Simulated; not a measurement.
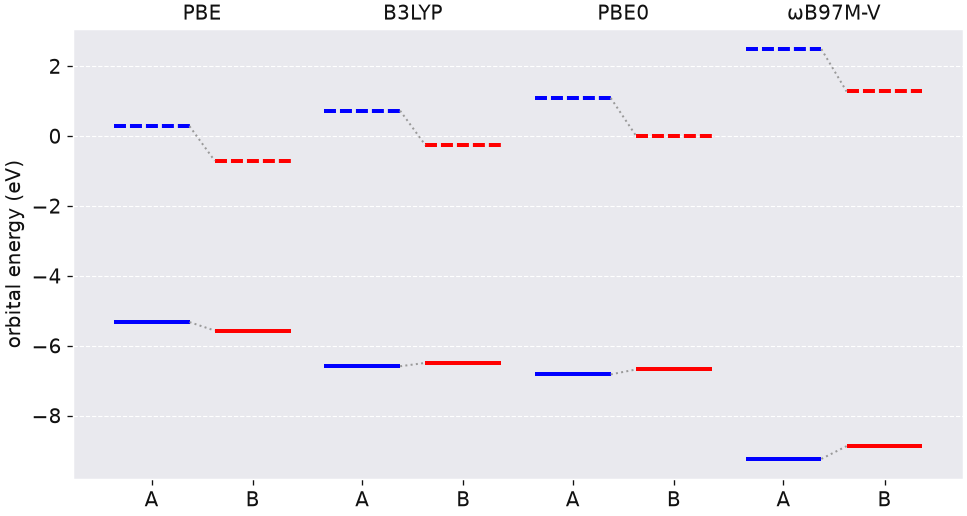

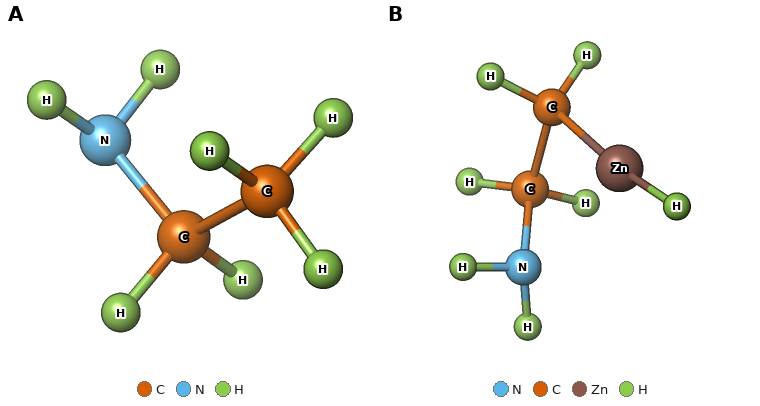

One change: A, C₂H₇N (SMILES CCN), becomes B, C₂H₇NZn (SMILES NC[CH2][ZnH]). H on C is replaced by ZnH. HOMO (solid) and LUMO (dashed) computed in def2-TZVPP at PBE0-D4/def2-TZVP geometries, both minima by their frequencies, gas phase. Empty levels above zero depend strongly on the basis.

What does the change do to HOMO and LUMO?

Answer. PBE: the HOMO falls by 0.24 eV, the LUMO falls by 0.99 eV, and the separation goes from 5.61 to 4.86 eV. B3LYP: the HOMO rises by 0.10 eV, the LUMO falls by 0.99 eV, and the separation goes from 7.32 to 6.23 eV. PBE0: the HOMO rises by 0.14 eV, the LUMO falls by 1.08 eV, and the separation goes from 7.91 to 6.69 eV. ωB97M-V: the HOMO rises by 0.37 eV, the LUMO falls by 1.21 eV, and the separation goes from 11.73 to 10.15 eV.

Do the functionals agree on the effect?

Answer. Not on every direction; the HOMO shift lies between −0.24 and 0.37 eV and the LUMO shift between −1.21 and −0.99 eV, while the separations themselves differ by up to 6.1 eV between functionals.

Known limits of this run: one conformer of each flexible molecule.
